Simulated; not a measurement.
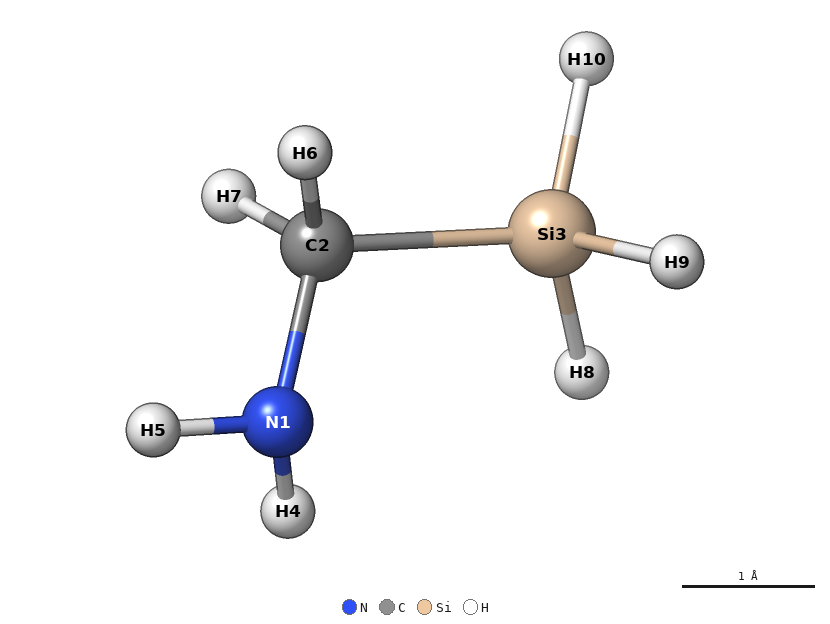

The view is orthographic, and the bar gives the scale. The geometry was computed by an optimisation with PBE0-D4/def2-TZVP. No frequency run is at hand to confirm it as a minimum.

Give an XYZ file in the frame of the picture: x to the right, y up, z towards the viewer, origin at the mean of the atomic positions.

```xyz
10
CH7NSi
N   -0.90  -1.02   0.66
C   -0.60   0.33   0.18
Si   1.18   0.42  -0.42
H   -0.83  -1.69  -0.08
H   -1.85  -1.08   1.02
H   -0.70   1.03   1.02
H   -1.28   0.70  -0.61
H    1.41  -0.64  -1.44
H    2.13   0.20   0.70
H    1.44   1.74  -1.04
```

Timing: the PBE0-D4/def2-TZVP relaxation behind this (10 atoms in its input) needed 23 s on 2 threads of Arm Neoverse V2. The host was shared, so the time is rough. The program was a development build.
